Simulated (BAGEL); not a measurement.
# ROHF/6-31G(d) (density fitting with qzvpp-jkfit, spherical functions) run of BSiH2Cl2 (SMILES [SiH2]B(Cl)Cl)

What is the vertical doublet–quartet gap of BSiH2Cl2 at ROHF/6-31G* (density fitting with qzvpp-jkfit, spherical functions)? 

Program for the calculation: BAGEL 1.2.2.

### 1 The molecule

BSiH2Cl2: 6 atoms, total charge 0, spin state doublet. As SMILES, `[SiH2]B(Cl)Cl`. The shape is that of a GFN2-xTB optimisation.

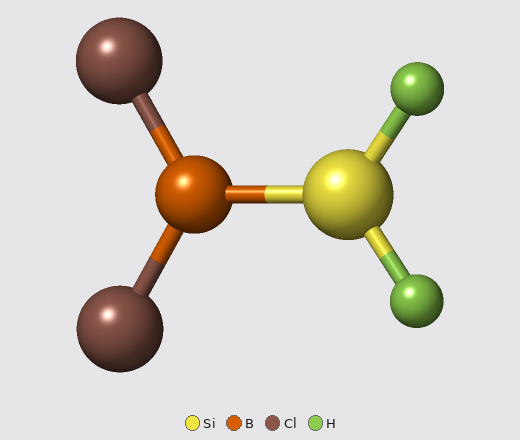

The structure, seen from a chosen angle (silicon yellow, boron orange, chlorine brown, hydrogen green).

### 2 The energy at ROHF/6-31G(d) (density fitting with qzvpp-jkfit, spherical functions)

Input file input.json:

```json
{ "bagel" : [

{
  "title" : "molecule",
  "basis" : "6-31gs.json",
  "df_basis" : "qzvpp-jkfit",
  "angstrom" : true,
  "geometry" : [
    { "atom" : "Si", "xyz" : [      -0.277600,       0.899120,      -0.240490 ] },
    { "atom" : "B", "xyz" : [       0.260960,      -0.855210,       0.234790 ] },
    { "atom" : "Cl", "xyz" : [       0.075530,      -1.470010,       1.870910 ] },
    { "atom" : "Cl", "xyz" : [       0.980940,      -1.942080,      -0.950460 ] },
    { "atom" : "H", "xyz" : [      -0.162710,       1.486720,      -1.572240 ] },
    { "atom" : "H", "xyz" : [      -0.877120,       1.881470,       0.657500 ] }
  ]
},

{
  "title" : "rohf",
  "nopen" : 1
},

{
  "title" : "print",
  "file" : "orbitals.molden",
  "orbitals" : true
}

]}
```

The basis set 6-31G* is read from a file made from the Basis Set Exchange's data (not shown).

The run is started by

```
BAGEL_NUM_THREADS=1 BAGEL input.json > input.out
```

Log:

```text
* using 1 threads per process

  ===============================================================
  ===============================================================

  *** Geometry ***

  { "atom" : "Si", "xyz" : [     -0.524588,      1.699091,     -0.454460 ] },
  { "atom" : "B", "xyz" : [      0.493143,     -1.616113,      0.443689 ] },
  { "atom" : "Cl", "xyz" : [      0.142731,     -2.777916,      3.535508 ] },
  { "atom" : "Cl", "xyz" : [      1.853708,     -3.669999,     -1.796109 ] },
  { "atom" : "H", "xyz" : [     -0.307477,      2.809494,     -2.971103 ] },
  { "atom" : "H", "xyz" : [     -1.657517,      3.555463,      1.242495 ] },

  Number of auxiliary basis functions:      495

  Since a DF basis is specified, we compute 2- and 3-index integrals:
    o Being stored without compression. Storage requirement is 0.021 GB

  Number of basis functions:       72
  Number of electrons      :       55

    * METHOD: MOLECULE                             0.24

  *** Open-shell HF ***

  === Nuclear Repulsion ===
   221.5756992508

      * DIIS with orbital gradients will be used.

  === ROHF iteration (6-31gs.json) ===
      0      -1233.67972897          0.01732411           0.12
      1      -1233.74364952          0.00632745           0.12
      2      -1233.75111695          0.00287425           0.12
      3      -1233.75253263          0.00089606           0.12
      4      -1233.75288923          0.00033215           0.12
      5      -1233.75295548          0.00017177           0.12
      6      -1233.75299395          0.00004642           0.12
      7      -1233.75299615          0.00001907           0.12
      8      -1233.75299645          0.00000343           0.12
      9      -1233.75299636          0.00000125           0.12
     10      -1233.75299635          0.00000044           0.12
     11      -1233.75299635          0.00000018           0.12
     12      -1233.75299635          0.00000007           0.12
     13      -1233.75299635          0.00000004           0.12
     14      -1233.75299635          0.00000002           0.12
     15      -1233.75299635          0.00000001           0.12
    * SCF iteration converged.

    * S^2 (ROHF) is 0.7500

    * Permanent dipole moment:
           (    0.224385,    -0.709214,     0.179900) a.u.

    * METHOD: ROHF                                 2.06

    * METHOD: PRINT                                0.01

  ===============================================================
```

Wall time 2.5 s (1 thread of Arm Neoverse V1, shared host); peak memory 0.11 GiB.

### 3 The quartet, same level

Input file job.json:

```json
{ "bagel" : [

{
  "title" : "molecule",
  "basis" : "6-31gs.json",
  "df_basis" : "qzvpp-jkfit",
  "angstrom" : true,
  "geometry" : [
    { "atom" : "Si", "xyz" : [   -0.277600,    0.899120,   -0.240490 ] },
    { "atom" : "B", "xyz" : [    0.260960,   -0.855210,    0.234790 ] },
    { "atom" : "Cl", "xyz" : [    0.075530,   -1.470010,    1.870910 ] },
    { "atom" : "Cl", "xyz" : [    0.980940,   -1.942080,   -0.950460 ] },
    { "atom" : "H", "xyz" : [   -0.162710,    1.486720,   -1.572240 ] },
    { "atom" : "H", "xyz" : [   -0.877120,    1.881470,    0.657500 ] }
  ]
},
{ "title" : "rohf", "nopen" : 3 },
{ "title" : "print", "file" : "orbitals.molden", "orbitals" : true }

]}
```

The basis set 6-31G* is read from a file made from the Basis Set Exchange's data (not shown).

The run is started by

```
BAGEL_NUM_THREADS=1 BAGEL job.json > job.out
```

Log:

```text
* using 1 threads per process

  ===============================================================
  ===============================================================

  *** Geometry ***

  { "atom" : "Si", "xyz" : [     -0.524588,      1.699091,     -0.454460 ] },
  { "atom" : "B", "xyz" : [      0.493143,     -1.616113,      0.443689 ] },
  { "atom" : "Cl", "xyz" : [      0.142731,     -2.777916,      3.535508 ] },
  { "atom" : "Cl", "xyz" : [      1.853708,     -3.669999,     -1.796109 ] },
  { "atom" : "H", "xyz" : [     -0.307477,      2.809494,     -2.971103 ] },
  { "atom" : "H", "xyz" : [     -1.657517,      3.555463,      1.242495 ] },

  Number of auxiliary basis functions:      495

  Since a DF basis is specified, we compute 2- and 3-index integrals:
    o Being stored without compression. Storage requirement is 0.021 GB

  Number of basis functions:       72
  Number of electrons      :       55

    * METHOD: MOLECULE                             0.24

  *** Open-shell HF ***

  === Nuclear Repulsion ===
   221.5756992508

      * DIIS with orbital gradients will be used.

  === ROHF iteration (6-31gs.json) ===
      0      -1233.45692131          0.01589341           0.13
      1      -1233.51655247          0.00701777           0.12
      2      -1233.52548519          0.00352506           0.12
      3      -1233.52833734          0.00145756           0.12
      4      -1233.52925698          0.00064871           0.12
      5      -1233.52964905          0.00038477           0.12
      6      -1233.52983263          0.00015912           0.12
      7      -1233.52992911          0.00006992           0.12
      8      -1233.52995128          0.00001218           0.12
      9      -1233.52997309          0.00000513           0.12
     10      -1233.52997348          0.00000211           0.12
     11      -1233.52997378          0.00000124           0.12
     12      -1233.52997374          0.00000084           0.12
     13      -1233.52997380          0.00000058           0.12
     14      -1233.52997382          0.00000035           0.13
     15      -1233.52997386          0.00000017           0.12
     16      -1233.52997387          0.00000008           0.13
     17      -1233.52997386          0.00000003           0.13
     18      -1233.52997385          0.00000001           0.12
     19      -1233.52997384          0.00000001           0.13
    * SCF iteration converged.

    * S^2 (ROHF) is 3.7500

    * Permanent dipole moment:
           (    0.292051,    -0.929975,     0.244451) a.u.

    * METHOD: ROHF                                 2.63

    * METHOD: PRINT                                0.01

  ===============================================================
```

It took 3 s on 1 thread of Arm Neoverse V1, shared host; peak memory 0.11 GiB.

### 4 Results

Level: ROHF/6-31G* (density fitting with qzvpp-jkfit, spherical functions).

| quantity | value |
| --- | --- |
| doublet: total energy | -1233.75300 Eh |
| doublet: dipole moment | 1.95 D |
| doublet: ⟨S²⟩ | 0.750 |
| quartet: total energy | -1233.52997 Eh |
| quartet: dipole moment | 2.55 D |
| quartet: ⟨S²⟩ | 3.750 |
| vertical energy of the quartet above the doublet | 6.069 eV |

**Reading.** At this shape the quartet lies 6.07 eV (586 kJ/mol) above the doublet.
